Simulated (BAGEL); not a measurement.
# C2H6Si (SMILES C[Si]C): HF/STO-3G (density fitting with qzvpp-jkfit)

What is the vertical singlet–triplet gap of C2H6Si at HF/STO-3G (density fitting with qzvpp-jkfit)? 

The results are computed with BAGEL 1.2.2.

2 further runs of the same task are left out: 2 set aside as unsound or not needed.

## (1) Starting point

C2H6Si has 9 atoms, charge 0, and is taken as a singlet. SMILES: `C[Si]C`. Geometry: relaxed at GFN2-xTB.

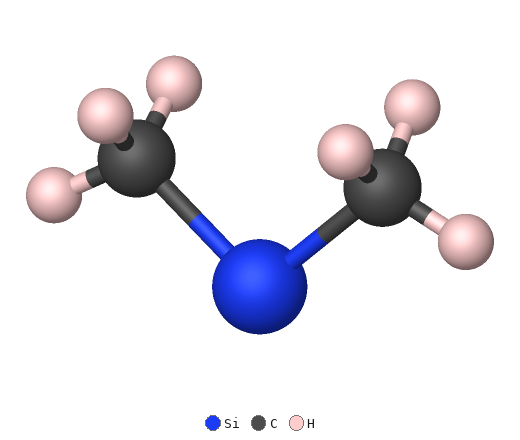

The structure, seen from a chosen angle (silicon blue, carbon dark grey, hydrogen pink).

## (2) The energy at HF/STO-3G (density fitting with qzvpp-jkfit)

The input, job.json:

```json
{ "bagel": [

{
  "title": "molecule",
  "basis": "sto-3g",
  "df_basis": "qzvpp-jkfit",
  "angstrom": true,
  "geometry": [
    { "atom": "Si", "xyz": [      -0.001340,       0.011450,      -1.288740 ] },
    { "atom": "C", "xyz": [       1.461870,      -0.015910,      -0.036860 ] },
    { "atom": "H", "xyz": [       1.445300,      -0.920370,       0.572300 ] },
    { "atom": "H", "xyz": [       1.423980,       0.836260,       0.642740 ] },
    { "atom": "H", "xyz": [       2.425990,       0.015410,      -0.541030 ] },
    { "atom": "C", "xyz": [      -1.461920,       0.015870,      -0.033360 ] },
    { "atom": "H", "xyz": [      -1.455220,       0.919550,       0.577050 ] },
    { "atom": "H", "xyz": [      -1.412680,      -0.836710,       0.644780 ] },
    { "atom": "H", "xyz": [      -2.425970,      -0.025560,      -0.536870 ] }
  ]
},

{
  "title": "hf"
},

{
  "title": "print",
  "file": "orbitals.molden",
  "orbitals": true
}

]}
```

Run with:

```console
BAGEL_NUM_THREADS=1 BAGEL job.json > job.out
```

Log:

```text
* using 1 threads per process

  ===============================================================
  ===============================================================

  *** Geometry ***

  { "atom" : "Si", "xyz" : [     -0.002532,      0.021637,     -2.435366 ] },
  { "atom" : "C", "xyz" : [      2.762534,     -0.030066,     -0.069655 ] },
  { "atom" : "H", "xyz" : [      2.731221,     -1.739247,      1.081490 ] },
  { "atom" : "H", "xyz" : [      2.690932,      1.580302,      1.214603 ] },
  { "atom" : "H", "xyz" : [      4.584457,      0.029121,     -1.022399 ] },
  { "atom" : "C", "xyz" : [     -2.762628,      0.029990,     -0.063041 ] },
  { "atom" : "H", "xyz" : [     -2.749967,      1.737698,      1.090466 ] },
  { "atom" : "H", "xyz" : [     -2.669578,     -1.581153,      1.218458 ] },
  { "atom" : "H", "xyz" : [     -4.584419,     -0.048301,     -1.014537 ] },

  Number of auxiliary basis functions:      386

  Since a DF basis is specified, we compute 2- and 3-index integrals:
    o Being stored without compression. Storage requirement is 0.002 GB

  Number of basis functions:       25
  Number of electrons      :       32

    * METHOD: MOLECULE                             0.10

  *** RHF ***

  === Nuclear Repulsion ===
    96.5117842243

      * DIIS with orbital gradients will be used.

  === RHF iteration (sto-3g) ===
      0       -363.84964298          0.00654534           0.01
      1       -363.86374773          0.00187968           0.01
      2       -363.86490216          0.00043873           0.01
      3       -363.86497009          0.00004769           0.01
      4       -363.86497127          0.00000552           0.01
      5       -363.86497128          0.00000051           0.01
      6       -363.86497128          0.00000006           0.01
      7       -363.86497128          0.00000002           0.01
      8       -363.86497128          0.00000001           0.01
    * SCF iteration converged.

    * Permanent dipole moment:
           (    0.000178,    -0.001351,     0.075142) a.u.

    * METHOD: HF                                   0.12

    * METHOD: PRINT                                0.00

  ===============================================================
```

Wall time 0.37 s (1 thread of Arm Neoverse V1, shared host).

## (3) The triplet, same level

The input, input.json:

```json
{ "bagel" : [

{
  "title" : "molecule",
  "basis" : "sto-3g",
  "df_basis" : "qzvpp-jkfit",
  "angstrom" : "true",
  "geometry" : [
    { "atom" : "Si", "xyz" : [   -0.001340,    0.011450,   -1.288740 ] },
    { "atom" : "C", "xyz" : [    1.461870,   -0.015910,   -0.036860 ] },
    { "atom" : "H", "xyz" : [    1.445300,   -0.920370,    0.572300 ] },
    { "atom" : "H", "xyz" : [    1.423980,    0.836260,    0.642740 ] },
    { "atom" : "H", "xyz" : [    2.425990,    0.015410,   -0.541030 ] },
    { "atom" : "C", "xyz" : [   -1.461920,    0.015870,   -0.033360 ] },
    { "atom" : "H", "xyz" : [   -1.455220,    0.919550,    0.577050 ] },
    { "atom" : "H", "xyz" : [   -1.412680,   -0.836710,    0.644780 ] },
    { "atom" : "H", "xyz" : [   -2.425970,   -0.025560,   -0.536870 ] }
  ]
},
{
  "title" : "uhf",
  "nopen" : 2
},
{
  "title" : "print",
  "file" : "orbitals.molden",
  "orbitals" : "true"
}

]}
```

Run with:

```console
BAGEL_NUM_THREADS=1 BAGEL input.json > input.out
```

Log:

```text
* using 1 threads per process

  ===============================================================
  ===============================================================

  *** Geometry ***

  { "atom" : "Si", "xyz" : [     -0.002532,      0.021637,     -2.435366 ] },
  { "atom" : "C", "xyz" : [      2.762534,     -0.030066,     -0.069655 ] },
  { "atom" : "H", "xyz" : [      2.731221,     -1.739247,      1.081490 ] },
  { "atom" : "H", "xyz" : [      2.690932,      1.580302,      1.214603 ] },
  { "atom" : "H", "xyz" : [      4.584457,      0.029121,     -1.022399 ] },
  { "atom" : "C", "xyz" : [     -2.762628,      0.029990,     -0.063041 ] },
  { "atom" : "H", "xyz" : [     -2.749967,      1.737698,      1.090466 ] },
  { "atom" : "H", "xyz" : [     -2.669578,     -1.581153,      1.218458 ] },
  { "atom" : "H", "xyz" : [     -4.584419,     -0.048301,     -1.014537 ] },

  Number of auxiliary basis functions:      386

  Since a DF basis is specified, we compute 2- and 3-index integrals:
    o Being stored without compression. Storage requirement is 0.002 GB

  Number of basis functions:       25
  Number of electrons      :       32

    * METHOD: MOLECULE                             0.11

  *** Open-shell HF ***

  === Nuclear Repulsion ===
    96.5117842243

      * DIIS with orbital gradients will be used.

  === UHF iteration (sto-3g) ===
      0       -363.78222137          0.01493638           0.02
      1       -363.81100329          0.00573279           0.02
      2       -363.81581124          0.00261134           0.02
      3       -363.81738532          0.00079579           0.02
      4       -363.81764432          0.00027490           0.02
      5       -363.81773244          0.00006959           0.02
      6       -363.81775814          0.00001803           0.02
      7       -363.81776125          0.00000454           0.02
      8       -363.81776160          0.00000146           0.02
      9       -363.81776165          0.00000059           0.02
     10       -363.81776167          0.00000010           0.02
     11       -363.81776167          0.00000002           0.02
     12       -363.81776167          0.00000001           0.02
    * SCF iteration converged.

    * S^2 (UHF) is 2.0016

    * Permanent dipole moment:
           (    0.000841,    -0.006375,     0.665437) a.u.

    * METHOD: UHF                                  0.28

    * METHOD: PRINT                                0.00

  ===============================================================
```

It took 0.51 s on 1 thread of Arm Neoverse V1, shared host.

## (4) Outcome

Level: HF/STO-3G (density fitting with qzvpp-jkfit).

```
                                        quantity          value
                           singlet: total energy  -363.86497 Eh
                          singlet: dipole moment         0.19 D
                            singlet: HOMO energy       -5.85 eV
                            singlet: LUMO energy        6.17 eV
                          singlet: HOMO–LUMO gap       12.02 eV
                           triplet: total energy  -363.81776 Eh
                          triplet: dipole moment         1.69 D
                                   triplet: ⟨S²⟩          2.002
vertical energy of the triplet above the singlet       1.285 eV
```

**Reading.** At this shape the triplet lies 1.28 eV (30 kcal/mol) above the singlet. In a minimal basis such a difference can be off by several eV, whatever the method.
